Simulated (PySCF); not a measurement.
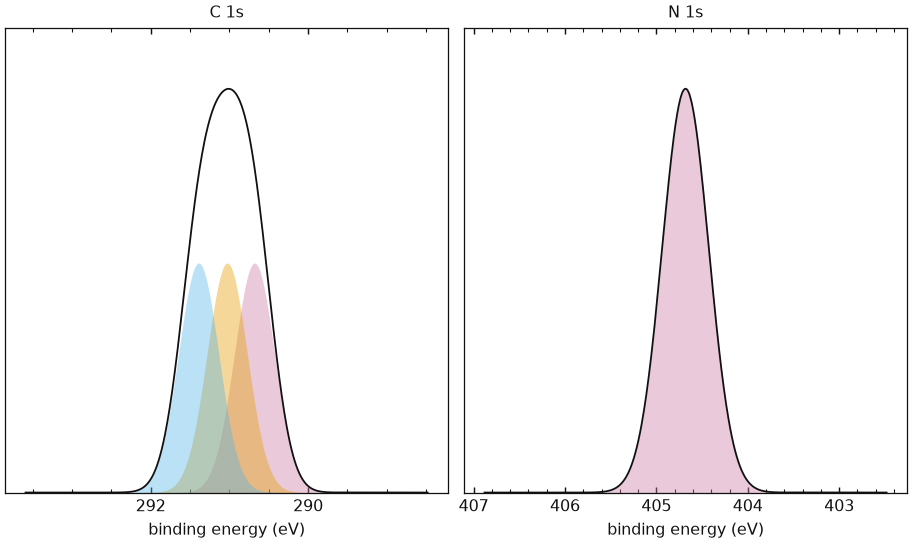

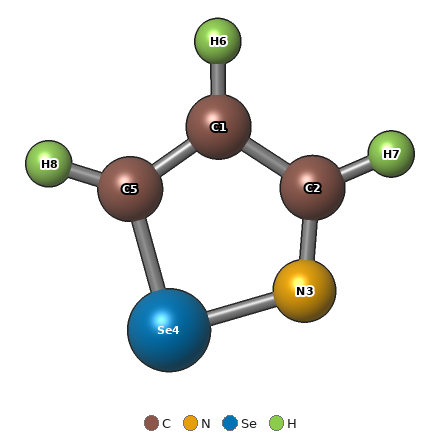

Simulated XPS of C₃H₃NSe, SMILES c1cn[se]c1. Vertical core-electron binding energies by ΔSCF (SCAN, pcX-2 on the ionised atom, pcseg-1 elsewhere, spin-free X2C; PySCF, at a GFN2-xTB geometry (no frequency check)), gas phase, against the vacuum level. One atom of each kind was ionised; within a panel, areas follow the number of like atoms, each panel is scaled alone, Gaussians of 0.6 eV full width. Only the regions named are shown. Lines closer than the width merge in the curve.

Question: Which atoms give which peak?

Answer:
| level | atoms | binding energy (eV) |
| --- | --- | --- |
| C 1s | C2 | 291.4 |
| C 1s | C5 | 291.0 |
| C 1s | C1 | 290.7 |
| N 1s | N3 | 404.7 |

Question: How large is the chemical shift across the C 1s region?

Answer: 0.7 eV, from C1 at 290.7 eV to C2 at 291.4 eV.

Note: the tight-binding geometry is rougher than a DFT one and adds to the error.

Run time: the PySCF run behind this (8 atoms in its input) took 22 s of wall time on one thread (processor not recorded).
